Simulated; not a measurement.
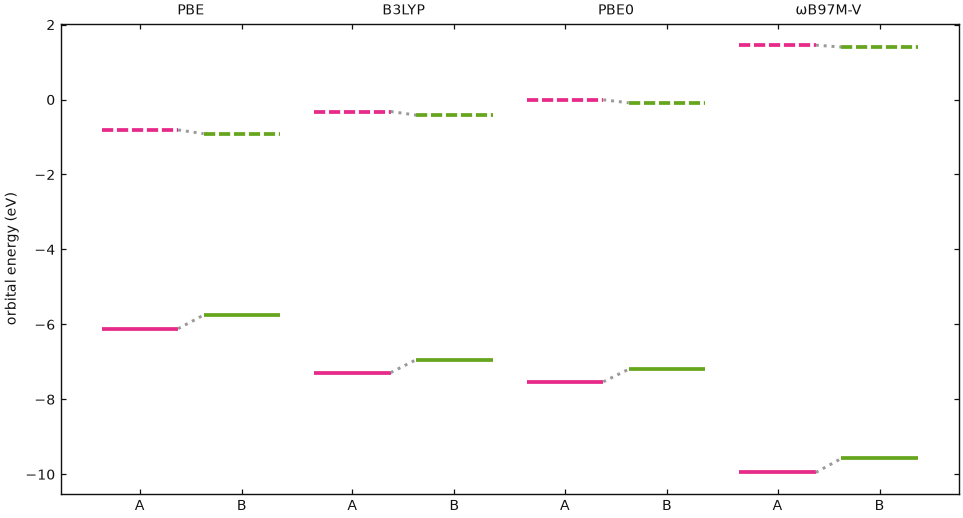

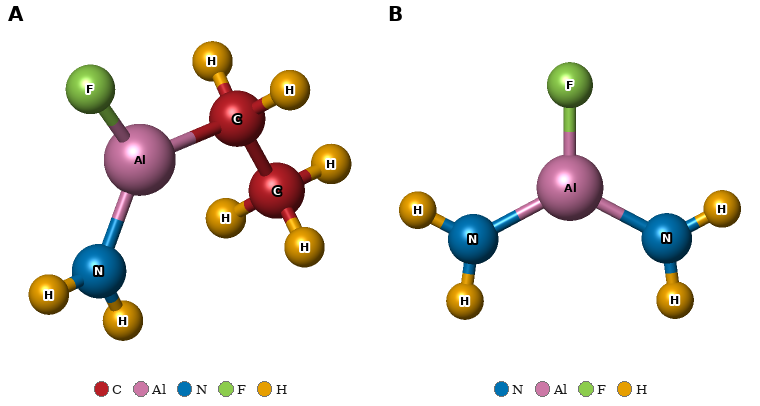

One change: A, C₂H₇AlFN (SMILES C[CH2][Al]([NH2])[F]), becomes B, AlN₂H₄F (SMILES [NH2][Al]([NH2])[F]). C₂H₅ on Al is replaced by NH₂. HOMO (solid) and LUMO (dashed) computed in def2-TZVPP at PBE0-D4/def2-TZVP geometries, both minima by their frequencies, gas phase. Empty levels above zero depend strongly on the basis.

Question: What does the change do to HOMO and LUMO?

Answer: PBE: the HOMO rises by 0.36 eV, the LUMO falls by 0.10 eV, and the separation goes from 5.30 to 4.84 eV. B3LYP: the HOMO rises by 0.35 eV, the LUMO falls by 0.10 eV, and the separation goes from 6.97 to 6.53 eV. PBE0: the HOMO rises by 0.34 eV, the LUMO falls by 0.08 eV, and the separation goes from 7.53 to 7.11 eV. ωB97M-V: the HOMO rises by 0.37 eV, the LUMO falls by 0.05 eV, and the separation goes from 11.40 to 10.98 eV.

Question: Do the functionals agree on the effect?

Answer: They agree on the direction for both levels; the HOMO shift lies between 0.34 and 0.37 eV and the LUMO shift between −0.10 and −0.05 eV, while the separations themselves differ by up to 6.1 eV between functionals.

Note: one conformer of each flexible molecule.
